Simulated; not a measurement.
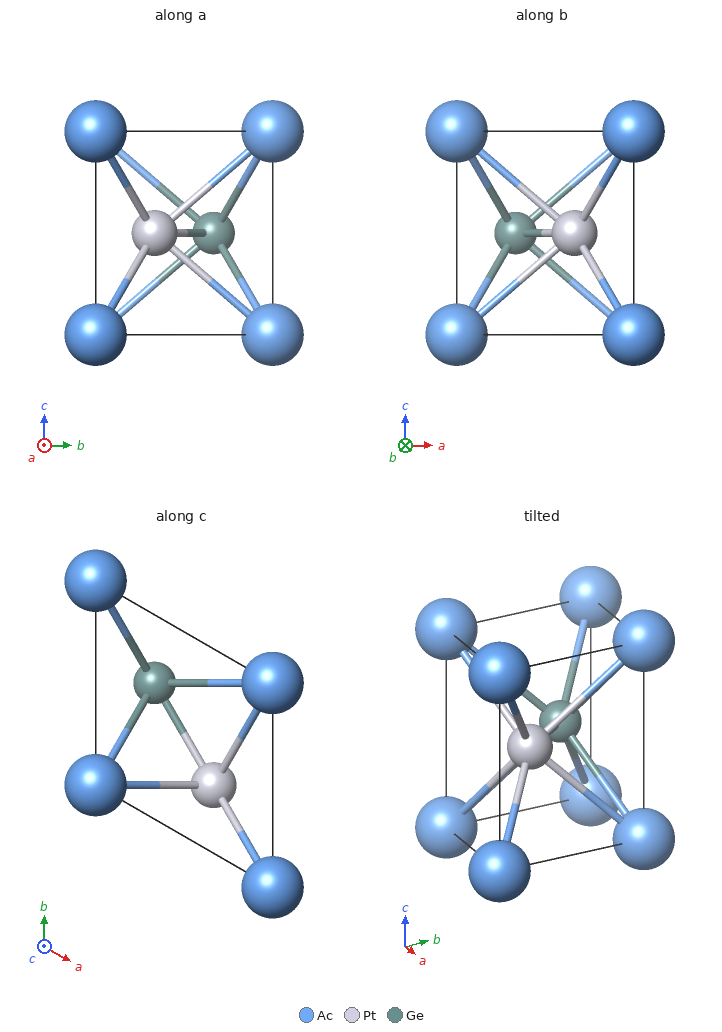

We look at a ball-and-stick model of the crystal along the a axis, along the b axis, along the c axis and slightly off an axis. The conventional unit cell is drawn as a box.

Lattice parameters: a = 4.3398 Å, b = 4.3398 Å, c = 4.3177 Å, α = 90.000°, β = 90.000°, γ = 120.000°.

**Write down what is shown as a CIF with its space group and independent sites.**

```cif
data_structure
_symmetry_space_group_name_H-M 'P -6 m 2'
_symmetry_Int_Tables_number 187
_cell_length_a 4.3398
_cell_length_b 4.3398
_cell_length_c 4.3177
_cell_angle_alpha 90.000
_cell_angle_beta 90.000
_cell_angle_gamma 120.000
_cell_volume 70.42
loop_
_atom_site_label
_atom_site_type_symbol
_atom_site_symmetry_multiplicity
_atom_site_Wyckoff_symbol
_atom_site_fract_x
_atom_site_fract_y
_atom_site_fract_z
_atom_site_occupancy
Ac1 Ac 1 a 0.0000 0.0000 0.0000 1
Pt1 Pt 1 f 0.6667 0.3333 0.5000 1
Ge1 Ge 1 d 0.3333 0.6667 0.5000 1
```

Source of the structure: a structure type filled with these elements by a generator (whether the compound takes this form wasn't checked). The cell was then strained or its atoms displaced on purpose. It was set up as input for a calculation with the program.

The PBEsol fixed-volume relaxation behind this (3 atoms in its input) was stopped at its time limit after 34 s of wall time on 4 threads (processor not recorded). The program was a development build.
